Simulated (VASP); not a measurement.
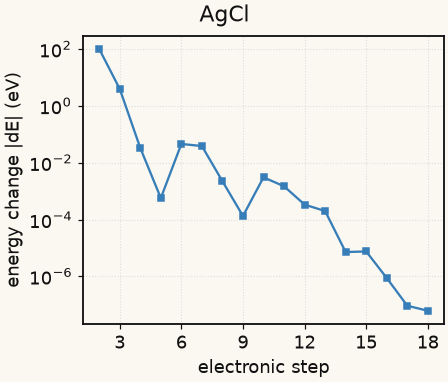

The plot shows the electronic steps of a calculation: energy change |dE|.

AgCl (2 atoms in the cell), run with VASP.

INCAR
```
ENCUT = 520.000000
SIGMA = 0.010000
EDIFF = 1.00e-07
GGA = PS
PREC = Accurate
IBRION = -1
ISIF = 2
ISMEAR = 0
NBANDS = 16
NSW = 0
LASPH = .TRUE.
LCHARG = .FALSE.
LWAVE = .FALSE.
LREAL = .FALSE.
LDAU = .TRUE.
LDAUTYPE = 2
LDAUL = 2 -1
LDAUU = 5.0 0
LDAUJ = 0 0
LMAXMIX = 4
BMIX = 3.0
NELM = 54
```

KPOINTS
```
KPOINTS created by Atomic Simulation Environment
0
Gamma
8 8 8
0 0 0
```

POSCAR
```
Ag Cl
 1.0000000000000000
    -0.0000000000000000    2.9932461610011161    2.9932461610011161
     2.9932461610011161   -0.0000000000000000    2.9932461610011161
     2.9932461610011161    2.9932461610011161    0.0000000000000000
 Ag  Cl
   1   1
Cartesian
  0.0000000000000000  0.0000000000000000  0.0000000000000000
  1.4966230805005580  1.4966230805005580  1.4966230805005580
```

**Did the calculation converge?**

The run converged; it took 18 steps. The energy change falls unevenly and jumps up by a factor of two or more twice on the way down, most sharply at step 6 (by a factor of about 80). The jump at step 6 comes where the charge density, held fixed for the first 5 steps, starts to be updated.

Run time: the VASP run behind this (2 atoms in its input) took 28 s of wall time on one MPI rank of Intel Xeon Platinum 8488C. Launch command: `mpirun -np 1 vasp_std`. The host was shared with other jobs.
